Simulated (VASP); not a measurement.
# Li(110), as cut: electronic structure

Aim: model Li(110) by a slab and find how far its highest filled level lies below the vacuum.

Method: r2SCAN; plane waves and PAW (Li), in VASP 6.6.1.

### 1. Starting point

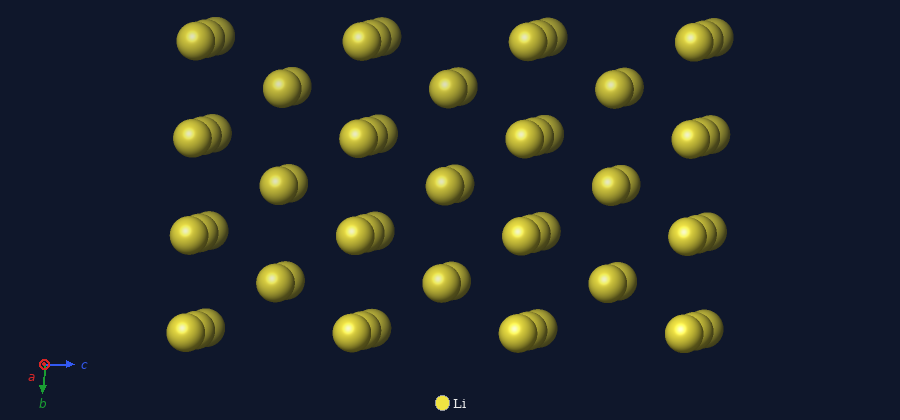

The cell as given, from the side, with the c axis across the page (lithium yellow). 2×3×1 cells are drawn. Some periodic images of atoms are drawn too.

The cell holds 7 atoms: 7 Li. Its edges and angles: a = 3.022 Å, b = 3.022 Å, c = 32.807 Å, α = 90.0°, β = 90.0°, γ = 70.5°. Vacuum lies along c.

Structure file:

```xyz
7
Lattice="2.4678 -1.7450 0.0000 2.4678 1.7450 0.0000 0.0000 0.0000 32.8068" Properties=species:S:1:pos:R:3
Li    0.0000    0.0000    9.0000
Li    2.4678    0.0000   11.4678
Li    0.0000    0.0000   13.9356
Li    2.4678    0.0000   16.4034
Li    0.0000    0.0000   18.8712
Li    2.4678    0.0000   21.3390
Li    0.0000    0.0000   23.8068
```

### 2. Vacuum level and density of states

A static run writes the electrostatic potential without exchange and correlation (LVHAR), which is flat in the vacuum and gives the level to count from. The dipole correction cancels the field that unlike faces would set up across the vacuum.

INCAR reads:

```
SYSTEM = Li
PREC = Normal
ENCUT = 300
EDIFF = 1E-06
NELM = 120
ISMEAR = -1
SIGMA = 0.1
LREAL = .FALSE.
ALGO = Normal
METAGGA = R2SCAN
LASPH = .TRUE.
NBANDS = 21
LORBIT = 11
LWAVE = .FALSE.
LCHARG = .TRUE.
IDIPOL = 3
LDIPOL = .TRUE.
DIPOL = 0.5 0.5 0.5
LVHAR = .TRUE.
LVACPOTAV = .TRUE.
LELF = .TRUE.
NEDOS = 1500
```

POSCAR reads:

```
Li
1.0
    2.4678026663     -1.7450000000      0.0000000000
    2.4678026663      1.7450000000      0.0000000000
    0.0000000000      0.0000000000     32.8068159980
Li
7
Direct
    0.0000000000      0.0000000000      0.2743332361
    0.5000000000      0.5000000000      0.3495554908
    0.0000000000      0.0000000000      0.4247777454
    0.5000000000      0.5000000000      0.5000000000
    0.0000000000      0.0000000000      0.5752222546
    0.5000000000      0.5000000000      0.6504445092
    0.0000000000      0.0000000000      0.7256667639
```

KPOINTS reads:

```
Automatic mesh
0
Gamma
14 14 1
0 0 0
```

KPOINTS_OPT reads:

```
Line mode
14
Line-mode
Reciprocal
  0.00000000   0.00000000   0.00000000 GAMMA
  0.37500000  -0.37500000   0.00000000 X

  0.37500000  -0.37500000   0.00000000 X
  0.62500000   0.37500000   0.00000000 A1

  0.62500000   0.37500000   0.00000000 A1
  0.50000000   0.50000000   0.00000000 Y

  0.50000000   0.50000000   0.00000000 Y
  0.00000000   0.00000000   0.00000000 GAMMA
```

Potentials, in the order of the species: Li (PBE family, release 64).

Command:

```sh
mpirun -np 2 vasp_std
```

Log:

```text
[banner, memory and clock lines left out]
running    2 mpi-ranks, on    1 nodes
 distrk:  each k-point on    2 cores,    1 groups
 distr:  one band on    1 cores,    2 groups

 POSCAR found type information on POSCAR Li
 POSCAR found :  1 types and       7 ions
|                                                                             |
|               ----> ADVICE to this user running VASP <----                  |
|                                                                             |
|     You enforced a specific xc type in the INCAR file but a different       |
|     [... a line on the potential file left out ...]
|     I HOPE YOU KNOW WHAT YOU ARE DOING!                                     |
|                                                                             |

 LDA part: xc-table for (None), standard interpolation
|                                                                             |
|           W    W    AA    RRRRR   N    N  II  N    N   GGGG   !!!           |
|           W    W   A  A   R    R  NN   N  II  NN   N  G    G  !!!           |
|           W    W  A    A  R    R  N N  N  II  N N  N  G       !!!           |
|           W WW W  AAAAAA  RRRRR   N  N N  II  N  N N  G  GGG   !            |
|           WW  WW  A    A  R   R   N   NN  II  N   NN  G    G                |
|           W    W  A    A  R    R  N    N  II  N    N   GGGG   !!!           |
|                                                                             |
|     The number of bands has been changed from the values supplied in        |
|     The orbitals not found in the WAVECAR file will be initialized with     |
|     random numbers, which is usually adequate. For correlated               |
|     calculations, however, you should redo the groundstate calculation.     |
|     I found NBANDS = 21. Now, NBANDS = 22.                                  |
|                                                                             |

 POSCAR, INCAR and KPOINTS ok, starting setup
 FFT: planning ... GRIDC
 FFT: planning ... GRID_SOFT
 FFT: planning ... GRID
 WAVECAR not read
 entering main loop
       N       E                     dE             d eps       ncg     rms          rms(c)
DAV:   1    -0.917719439514E+01   -0.91772E+01   -0.13270E+03  2508   0.122E+02
DAV:   2    -0.164889716925E+02   -0.73118E+01   -0.70422E+01  3338   0.256E+01
DAV:   3    -0.167725938620E+02   -0.28362E+00   -0.28090E+00  3314   0.413E+00
DAV:   4    -0.167806327651E+02   -0.80389E-02   -0.80364E-02  3206   0.723E-01
DAV:   5    -0.167810861372E+02   -0.45337E-03   -0.45336E-03  3618   0.167E-01    0.137E+00
DAV:   6    -0.168956456874E+02   -0.11456E+00   -0.18900E+01  3642   0.300E+00    0.209E+00
DAV:   7    -0.160437796961E+02    0.85187E+00   -0.93807E+00  3252   0.209E+00    0.658E-01
DAV:   8    -0.159214795903E+02    0.12230E+00   -0.14374E+00  3224   0.922E-01    0.508E-01
DAV:   9    -0.159286242781E+02   -0.71447E-02   -0.10358E+00  3106   0.779E-01    0.318E-01
DAV:  10    -0.158868370628E+02    0.41787E-01   -0.92146E-02  2734   0.274E-01    0.126E-01
DAV:  11    -0.158829064263E+02    0.39306E-02   -0.46399E-02  2942   0.198E-01    0.784E-02
DAV:  12    -0.158857078269E+02   -0.28014E-02   -0.16557E-02  2828   0.152E-01    0.787E-02
DAV:  13    -0.158844998905E+02    0.12079E-02   -0.13094E-02  3050   0.955E-02    0.235E-02
DAV:  14    -0.158856950319E+02   -0.11951E-02   -0.34231E-03  2690   0.572E-02    0.352E-02
DAV:  15    -0.158857271679E+02   -0.32136E-04   -0.24540E-03  2704   0.424E-02    0.648E-03
DAV:  16    -0.158859146673E+02   -0.18750E-03   -0.69167E-05  2826   0.176E-02    0.348E-03
DAV:  17    -0.158860474595E+02   -0.13279E-03   -0.23537E-05  2568   0.114E-02    0.113E-03
DAV:  18    -0.158860664165E+02   -0.18957E-04   -0.30286E-06  2670   0.396E-03    0.959E-04
DAV:  19    -0.158860893353E+02   -0.22919E-04   -0.37419E-06  2914   0.370E-03    0.731E-04
DAV:  20    -0.158860965293E+02   -0.71941E-05   -0.84920E-07  2626   0.252E-03    0.604E-04
DAV:  21    -0.158861025344E+02   -0.60050E-05   -0.38535E-07  2858   0.170E-03    0.276E-04
DAV:  22    -0.158861044925E+02   -0.19581E-05   -0.27645E-07  2538   0.142E-03    0.115E-04
DAV:  23    -0.158861049565E+02   -0.46407E-06   -0.94260E-08  2526   0.970E-04
|                                                                             |
|           W    W    AA    RRRRR   N    N  II  N    N   GGGG   !!!           |
|           W    W   A  A   R    R  NN   N  II  NN   N  G    G  !!!           |
|           W    W  A    A  R    R  N N  N  II  N N  N  G       !!!           |
|           W WW W  AAAAAA  RRRRR   N  N N  II  N  N N  G  GGG   !            |
|           WW  WW  A    A  R   R   N   NN  II  N   NN  G    G                |
|           W    W  A    A  R    R  N    N  II  N    N   GGGG   !!!           |
|                                                                             |
|     Did not find any points to average over, which means that no vacuum     |
|     field-free region was found. Please increase the size of  your cell     |
|     in the dimension of the dipole correction to obtain accurate            |
|     workfunction values.                                                    |
|                                                                             |

   1 F= -.15886105E+02 E0= -.15830200E+02  d E =-.111811E+00
 Start KPOINTS_OPT (optional k-point list driver)
k-point batch [1-56\56]
       N       E                     dE             ncg
DAV:   1    -0.847287866340E+02   -0.85989E+04     2472
DAV:   2    -0.560355400666E+03   -0.47563E+03     3404
DAV:   3    -0.584040763104E+03   -0.23685E+02     3160
DAV:   4    -0.584370041499E+03   -0.32928E+00     3090
DAV:   5    -0.584377650433E+03   -0.76089E-02     3240
DAV:   6    -0.584377938248E+03   -0.28781E-03     3204
DAV:   7    -0.584377949675E+03   -0.11427E-04     3250
DAV:   8    -0.584377950107E+03   -0.43141E-06     2116
```

Wall time 3.1 min (2 MPI ranks of AMD EPYC 9R14 (Zen 4), shared host); peak memory 0.4 GiB; 6.3 min of CPU time.

The logs omit lines about the potential files and the build; timing stands in the text.

Parts of OUTCAR (step 2):

```text
ion  position               nearest neighbor table
   1  0.000  0.000  0.274-   2 3.02   2 3.02
   2  0.500  0.500  0.350-   3 3.02   3 3.02   1 3.02   1 3.02
   3  0.000  0.000  0.425-   2 3.02   4 3.02   2 3.02   4 3.02
   4  0.500  0.500  0.500-   3 3.02   5 3.02   3 3.02   5 3.02
   5  0.000  0.000  0.575-   4 3.02   6 3.02   4 3.02   6 3.02
   6  0.500  0.500  0.650-   5 3.02   5 3.02   7 3.02   7 3.02
   7  0.000  0.000  0.726-   6 3.02   6 3.02

  LATTYP: Found a base centered orthorhombic cell.
 ALAT       =     3.4900000000
 B/A-ratio  =     1.4142135623
 C/A-ratio  =     9.4002338103

 Subroutine GETGRP returns: Found  8 space group operations
 (whereof  8 operations were pure point group operations)

The static configuration has the point symmetry D_2h.

 Found     57 irreducible k-points:

   k-points           NKPTS =     57   k-points in BZ     NKDIM =     57   number of bands    NBANDS=     22

   dimension x,y,z NGX =    14 NGY =   14 NGZ =  140
   dimension x,y,z NGXF=    28 NGYF=   28 NGZF=  280

   ENCUT  =  300.0 eV  22.05 Ry    4.70 a.u.   4.27  4.27 46.33*2*pi/ulx,y,z

   NELECT =       7.0000    total number of electrons

 k-points in reciprocal lattice and weights: Automatic mesh
   0.00000000  0.00000000  0.00000000       0.005
   0.07142857  0.00000000  0.00000000       0.020
   0.14285714  0.00000000  0.00000000       0.020
   0.21428571  0.00000000  0.00000000       0.020
   0.28571429  0.00000000  0.00000000       0.020
   0.35714286  0.00000000  0.00000000       0.020
   0.42857143  0.00000000  0.00000000       0.020
   0.50000000  0.00000000  0.00000000       0.010
   0.07142857  0.07142857  0.00000000       0.010
[...]
-0.42857143  0.42857143  0.00000000       0.010
   0.50000000  0.50000000  0.00000000       0.005

 dipolmoment           0.000000      0.000000      0.000000 electrons x Angstroem

 average (electrostatic) potential at core
       1 -34.4214       2 -33.9239       3 -33.8951       4 -33.9053       5 -33.8951
       6 -33.9239       7 -34.4214

 E-fermi :  -1.2718

 k-point     1 :       0.0000    0.0000    0.0000
  band No.  band energies     occupation
    ...
      3      -4.4111      2.00000
      4      -3.8061      2.00000
      5      -3.0398      2.00000
      6      -2.1717      1.99975
      7      -1.3628      1.42624
      8      -0.9743      0.09717
      9       1.7300      0.00000
     10       1.9632      0.00000
     11       2.3759      0.00000
     12       3.1537      0.00000
    ...

 k-point     2 :       0.0714    0.0000    0.0000
  band No.  band energies     occupation
    ...
      3      -4.3321      2.00000
      4      -3.7266      2.00000
      5      -2.9589      2.00000
      6      -2.0869      1.99942
      7      -1.2693      0.98784
      8      -0.8736      0.03662
      9       1.8116      0.00000
     10       2.0514      0.00000
     11       2.4412      0.00000
     12       3.2257      0.00000
    ...

 k-point     3 :       0.1429    0.0000    0.0000
  band No.  band energies     occupation
    ...
      2      -4.5082      2.00000
      3      -4.0956      2.00000
      4      -3.4891      2.00000
      5      -2.7180      2.00000
      6      -1.8356      1.99291
      7      -0.9915      0.11437
      8      -0.5715      0.00182
      9       2.0406      0.00000
     10       2.3120      0.00000
     11       2.6280      0.00000
    ...

  Total        0.2103003     -0.1159732     -0.4917011      0.0000000      0.0000000      0.0000000
  in kB        1.1924787     -0.6576095     -2.7881225      0.0000000      0.0000000      0.0000000
  external PRESSURE =      -0.7510845 kB  Pullay stress =       0.0000000 kB

  energy-cutoff  :      300.00
  volume of cell :      282.55
      direct lattice vectors                 reciprocal lattice vectors
     2.467802666 -1.745000000  0.000000000     0.202609393 -0.286532951  0.000000000
     2.467802666  1.745000000  0.000000000     0.202609393  0.286532951  0.000000000
     0.000000000  0.000000000 32.806815998     0.000000000  0.000000000  0.030481471

 POSITION                                       TOTAL-FORCE (eV/Angst)
 -----------------------------------------------------------------------------------
      0.00000      0.00000      9.00000        -0.000000      0.000000      0.081516
      2.46780      0.00000     11.46780        -0.000000      0.000000     -0.062911
      0.00000      0.00000     13.93561         0.000000      0.000000     -0.012969
      2.46780      0.00000     16.40341         0.000000      0.000000      0.000000
      0.00000      0.00000     18.87121        -0.000000      0.000000      0.012969
      2.46780      0.00000     21.33901        -0.000000      0.000000      0.062911
      0.00000      0.00000     23.80682         0.000000      0.000000     -0.081516
 -----------------------------------------------------------------------------------
    total drift:                                0.000000     -0.000000      0.000000

  FREE ENERGIE OF THE ION-ELECTRON SYSTEM (eV)
  ---------------------------------------------------
  free  energy   TOTEN  =       -15.8861049565 eV

  energy  without entropy=      -15.7742940435  energy(sigma->0) =      -15.83019950

 vacuum level on the upper side and lower side of the slab         1.987         1.987

 total charge
# of ion       s       p       d       tot
------------------------------------------
    1        0.118   0.071   0.000   0.189
    2        0.114   0.090   0.000   0.204
    3        0.115   0.090   0.000   0.205
    4        0.115   0.090   0.000   0.205
    5        0.115   0.090   0.000   0.205
    6        0.114   0.090   0.000   0.204
    7        0.118   0.071   0.000   0.189
--------------------------------------------------
tot          0.809   0.591   0.000   1.400

[... 3 further parts left out ...]
```

This run has no spin polarisation. Its electron count is odd, so without a moment it is a metal by construction. The PAW data sets were made with PBE, which is usual practice but a small mismatch for other functionals.

Numbers from this step:

* electronic cycles: 23
* electrons: 7
* free energy (TOTEN): -15.89 eV
* energy at zero smearing: -15.83 eV
* Fermi energy: -1.272 eV
* metallic: yes
* DOS at the Fermi level: 3.450 states/eV/cell
* dipole moment: 0, 0, 0 e·Å
* vacuum levels: 1.987, 1.987 eV
* work functions of the upper and lower face: 3.259, 3.259 eV

The electronic bands at the labelled points (eV, zero at the Fermi level; # counts the bands kept):

```tsv
point	#1	#2	#3	#4
Γ	-3.78	-3.55	-3.14	-2.53
X	1.21	1.48	1.97	2.11
A1	1.21	1.48	1.97	2.11
Y	0.39	0.67	1.16	1.88
Γ	-3.78	-3.55	-3.14	-2.53
```

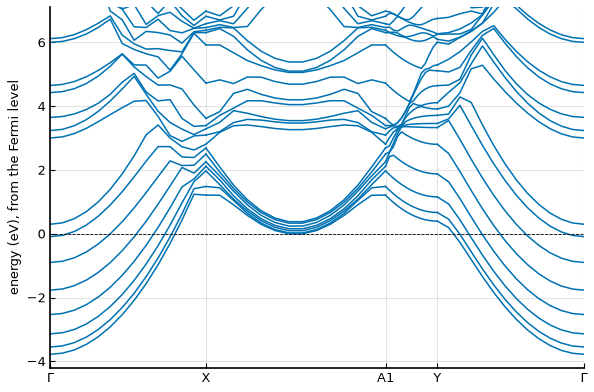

Electronic bands along the path.

The density of states has structure finer than the step of the table below, so its rows give means over 1 eV, whole bins alone (the curve runs from -4.77 to 7.97 eV). Peaks (eV: height): total 0.7: 4.26, 3.6: 6.18, 6.7: 6.5; Li s -1.8: 0.263, 3.5: 0.434, 6.8: 0.458; Li p 0.8: 0.712, 3.6: 0.682, 4.6: 0.591, 6.7: 0.846.

Means over bins of 0.047 eV. Density of states against energy, zero at the Fermi level; means over each step; values in states/eV/cell:

```tsv
energy (eV)	total	Li s	Li p
-4	0.168	0.0308	0.00188
-3	1.15	0.188	0.0392
-2	1.82	0.243	0.121
-1	2.38	0.240	0.239
0	3.24	0.191	0.456
1	3.39	0.0936	0.574
2	1.90	0.0278	0.346
3	2.32	0.128	0.287
4	4.99	0.310	0.567
5	4.37	0.162	0.539
6	4.87	0.214	0.629
7	5.76	0.355	0.799
```

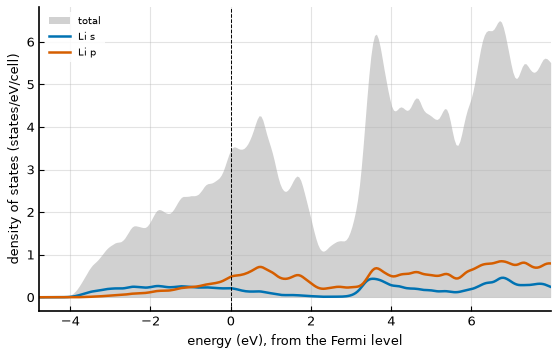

Density of states against energy.

The planar average of the electrostatic potential oscillates, so the rows of the table below give means over windows of 2.46 Å about each position, cut where the curve ends. Its maxima inside the range that stand out by 2 % of the span (Å: eV): 10.2: 1.82, 12.7: 1.83, 15.1: 1.81, 17.7: 1.81, 20.2: 1.83, 22.6: 1.82. Its minima: 9.0: -3.40, 11.5: -3.09, 13.9: -3.06, 16.4: -3.07, 18.9: -3.06, 21.3: -3.09, 23.8: -3.40.

Zero at the Fermi level. The planar average of the electrostatic potential by height; means over each step:

```tsv
height (Å)	planar average of the electrostatic potential (eV)
1.23	3.26
3.69	3.26
6.15	3.09
8.61	-0.555
11.07	-0.345
13.53	-0.322
15.99	-0.332
18.45	-0.325
20.91	-0.340
23.37	-0.567
25.83	2.53
28.29	3.25
30.75	3.26
```

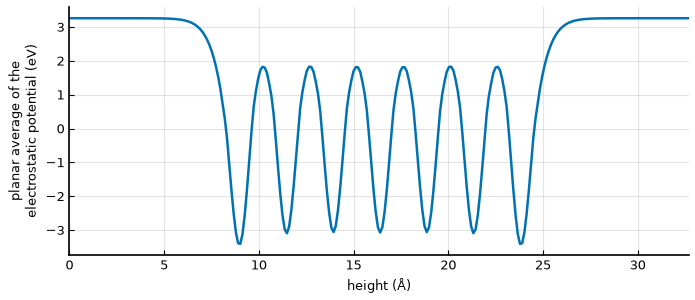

Planar average of the electrostatic potential, plotted against height.

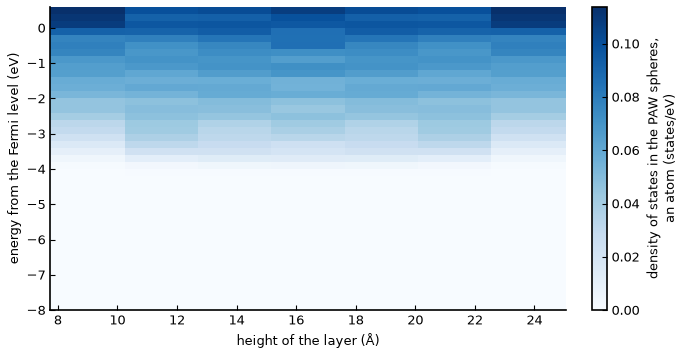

Density of states in the PAW spheres, an atom over height of the layer and energy from the Fermi level.

Force by atom:

```tsv
atom	x (eV/Å)	y (eV/Å)	z (eV/Å)	size
Li1	0.0000	0.0000	0.0815	0.0815
Li2	0.0000	0.0000	-0.0629	0.0629
Li3	0.0000	0.0000	-0.0130	0.0130
Li4	0.0000	0.0000	0.0000	0.0000
Li5	0.0000	0.0000	0.0130	0.0130
Li6	0.0000	0.0000	0.0629	0.0629
Li7	0.0000	0.0000	-0.0815	0.0815
```

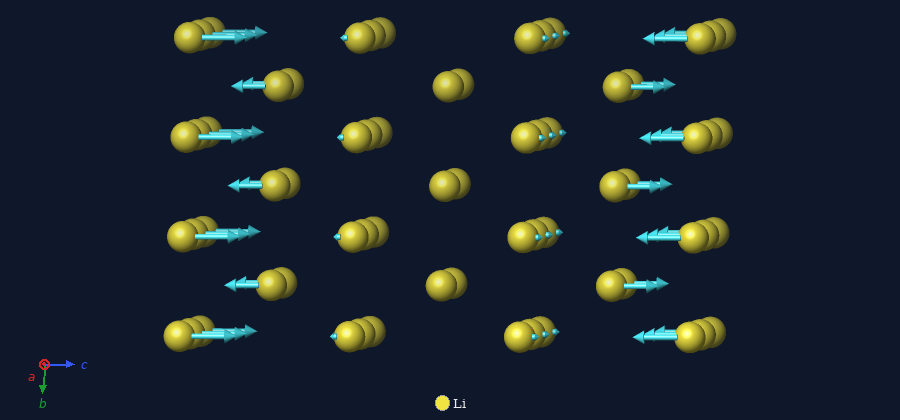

Force as arrows, the longest 0.0815 eV/Å. 2×3×1 cells are drawn. Some periodic images of atoms are drawn too.

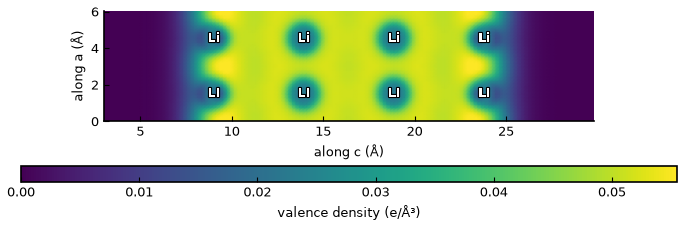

Valence density in the ca plane at fractional y = 0.000, with atoms of Li within 0.2 Å of it. It is the smooth field of the valence electrons, not physical close to the nuclei. The map starts off the cell's origin, so that atoms lie inside it. The far vacuum is left out of the map.

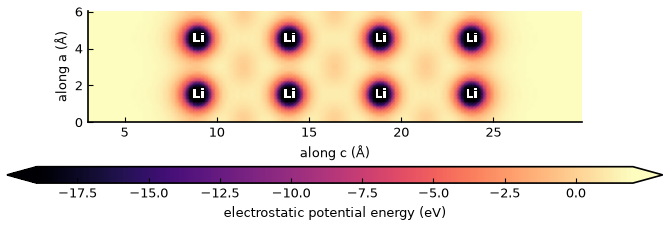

Electrostatic potential energy in the ca plane at fractional y = 0.000, with atoms of Li within 0.2 Å of it. With pseudopotentials it is smooth inside the atoms' cores, unlike the true potential. The map starts off the cell's origin, so that atoms lie inside it. The far vacuum is left out of the map.

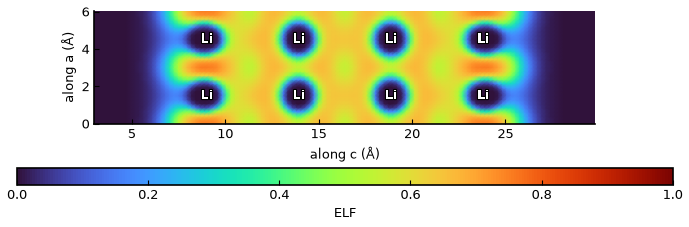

ELF in the ca plane at fractional y = 0.000, with atoms of Li within 0.2 Å of it. It is the smooth field of the valence electrons, not physical close to the nuclei. The map starts off the cell's origin, so that atoms lie inside it. The far vacuum is left out of the map.

The map of layer states is cut here 0.5 eV above the Fermi level, so it leaves out the states above that.

The vacuum level lies 3.26 eV above the Fermi level at the upper face; both faces agree, as the slab has next to no dipole.

The program found no field-free point at its default tolerance, but its printed level agrees with the flat part of the planar average.

On this mesh the fine structure of the density of states is sampling noise, and high empty states may be cut by the number of bands.

### 3. Derived quantities

This step: slab, r2SCAN; plane waves and PAW (VASP 6.6.1).

No new run; the numbers come from the runs before.

(Continued in part 2 of 2.)

[Lines on the potential files, build, host, timing and source positions are cut from VASP's logs without a mark.]

[Logs are printed without paths, hosts, clocks, repeated set-up lines and the standing remarks that a program may print on its own settings, such as how far it seeks lower states.]

[Hosts, paths, dates, database ids (printed as entryN), source tags and the programs' standing remarks are cut or masked in the printed files.]

[Runs that stopped without an error message from VASP are left out.]

[In band tables of VASP the shares of atoms and orbitals are scaled to a sum of 1 inside the atoms' spheres.]
